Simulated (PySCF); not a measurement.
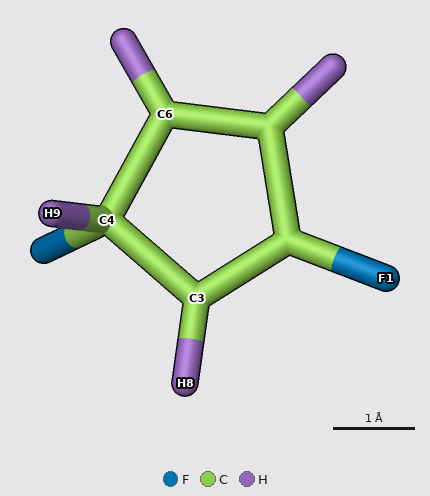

**Figure 1.** The structure (stick view, seen at a tilt; atoms are numbered from 1 in the order of the input).

# C5H4F2: excited-state calculation

The run: excited-state calculation of C5H4F2. Method and program: TDDFT PBE0/pcseg-1, vertical, gas phase, core orbitals frozen in the response (PySCF 2.14.0).

The geometry comes from this level: GFN2-xTB. It belongs to a series of runs on one base structure; here: PBE0/pcseg-1; 1 states; grid level 1.

### Input file
```
{"job": {"kind": "uv", "xc": "PBE0", "basis": "pcseg-1", "nstates": 1, "ntriplets": 0, "tda": false, "grid": 1}, "charge": 0, "multiplicity": 1}
F      2.519388     0.495049    -0.438705
C      1.230539     0.229612    -0.221905
C      0.692776    -0.971418     0.007306
C     -0.772878    -0.760278     0.264222
F     -1.596056    -1.561190    -0.485132
C     -0.966134     0.714044     0.021427
C      0.220216     1.279096    -0.213365
H      1.172871    -1.928416     0.041442
H     -1.004981    -0.992021     1.316611
H     -1.929827     1.182560     0.069157
H      0.439510     2.315632    -0.387023
```

The first line tells a small driver script what to run in PySCF; the rest is the geometry in Å.

Launch command:
```bash
OMP_NUM_THREADS=1 python <driver script> task.json out
```

### What the program printed
```
final grid: 46392 points
cycle   1  E = -392.0023974137  dE =  1.216e+00  |g| = 5.552e-01  |ddm| = 3.485e+00
cycle   2  E = -391.9622579658  dE =  4.014e-02  |g| = 7.451e-01  |ddm| = 1.117e+00
cycle   3  E = -392.0599721810  dE = -9.771e-02  |g| = 8.195e-02  |ddm| = 6.660e-01
cycle   4  E = -392.0612913100  dE = -1.319e-03  |g| = 3.478e-02  |ddm| = 1.139e-01
cycle   5  E = -392.0615751827  dE = -2.839e-04  |g| = 1.236e-02  |ddm| = 4.418e-02
cycle   6  E = -392.0616094713  dE = -3.429e-05  |g| = 3.435e-03  |ddm| = 1.403e-02
cycle   7  E = -392.0616122213  dE = -2.750e-06  |g| = 5.447e-04  |ddm| = 3.481e-03
cycle   8  E = -392.0616122882  dE = -6.691e-08  |g| = 1.213e-04  |ddm| = 6.824e-04
cycle   9  E = -392.0616122911  dE = -2.964e-09  |g| = 7.653e-05  |ddm| = 2.016e-04
cycle  10  E = -392.0616122925  dE = -1.384e-09  |g| = 1.103e-05  |ddm| = 7.434e-05
cycle  11  E = -392.0616122926  dE = -2.603e-11  |g| = 6.627e-06  |ddm| = 1.977e-05
converged SCF energy = -392.0616122926

Static polarisability (au): isotropic 47.872, principal 28.361 53.341 61.913

Singlet excitations
state   eV       nm        f      main configurations
  1   4.5124    274.8   0.04981   H->L 0.98
```

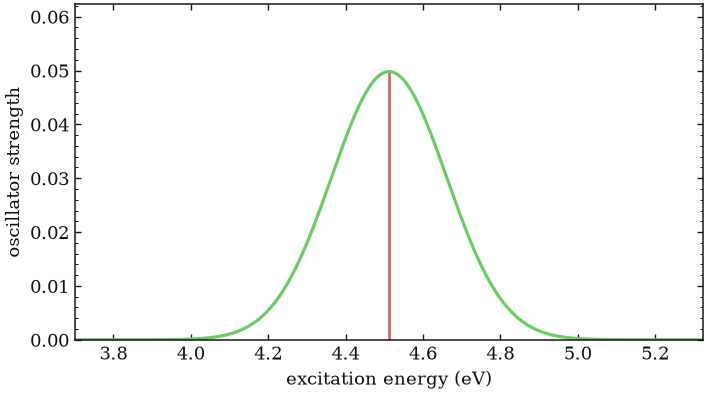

**Figure 2.** Computed excitations as sticks (degenerate states added up, dark ones marked on the axis), with a Gaussian envelope of 0.35 eV full width at half maximum, scaled to the tallest. Of the 1 states the lowest lies at 4.51 eV (f = 0.050); the strongest line is at 4.51 eV, or 275 nm (f = 0.050).

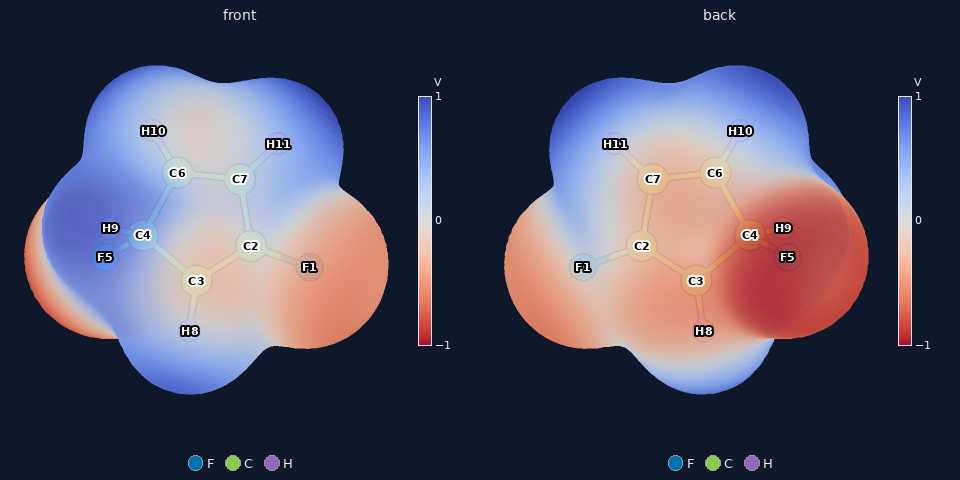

**Figure 3.** The molecular electrostatic potential painted on the density surface at 0.001 e/bohr³, seen at a tilt and from behind; the colour scale runs from red (negative) to blue (positive).

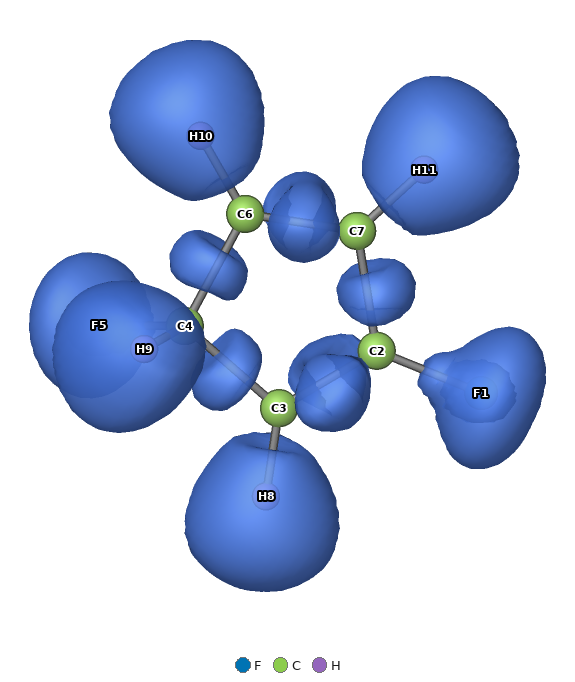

**Figure 4.** Isosurface of the ELF at 0.75 (blue), seen at an oblique angle. Only the valence region is drawn (cores and ρ < 0.01 e/Å³ removed). Profiles from the grid: C–F (1.33 Å): the ELF peaks at about 0.85 between the atoms (a polar covalent bond). C–C (1.33 Å): the ELF peaks at about 0.95 between the atoms; a multiple bond by its length, whose ELF region spreads away from the axis.

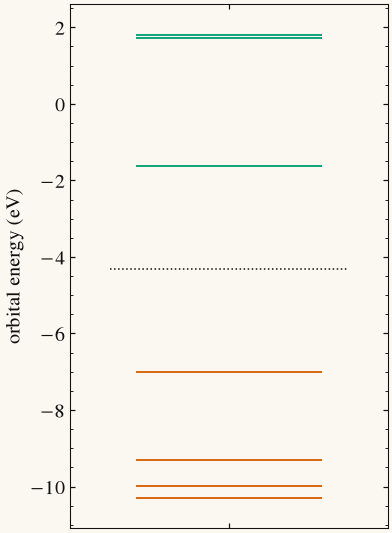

**Figure 5.** Orbital energies near the frontier; the dotted line parts filled from empty levels, and levels within 0.02 eV of each other stand side by side. Highest filled −7.00 eV, lowest empty −1.61 eV, 5.39 eV apart.

### Results in brief

- outcome: converged
- total energy: −392.061612 hartree
- HOMO: −7.00 eV
- LUMO: −1.62 eV
- dipole moment: 1.68 D
- mean polarisability: 47.87 a.u.
- lowest excitation: 4.51 eV
- hardware: 1 CPU thread, shared host
- wall time: 8.6 s
- peak memory: 0.52 GiB

### Remarks

Settings chosen away from the usual ones: PBE0/pcseg-1; 1 states; grid level 1.

Hardware used: one thread of Arm Neoverse V2. The machine was shared with other jobs.
